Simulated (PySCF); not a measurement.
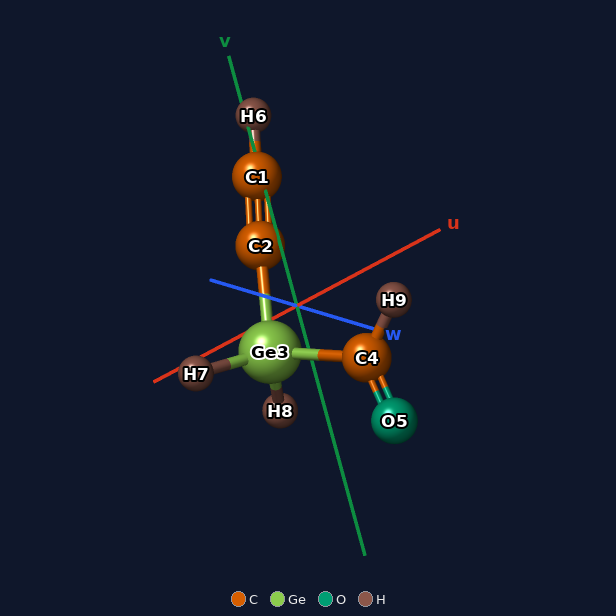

The lines u, v and w are the principal axes of the static dipole polarisability. The computed structure is the end point of a PBE0-D3(BJ)/def2-SVP optimisation. No frequency run is at hand to confirm it as a minimum. Computed with PBE0/6-31G* (PySCF 2.14.0).

Question. Along which axis is the molecule most polarisable, and along which least?

Answer. Most along v (nearly parallel to the C2–Ge3 bond), least along w.

Question. Give the three principal values.

Answer. u 50.6, v 80.4, w 36.5 bohr³; mean 55.8, anisotropy 38.9 bohr³.

The TDDFT PBE0/6-31G* run behind this (9 atoms in its input) needed 8.3 s of wall time on one thread of Arm Neoverse V1, with a peak memory of 0.54 GiB. The host was shared with other jobs.
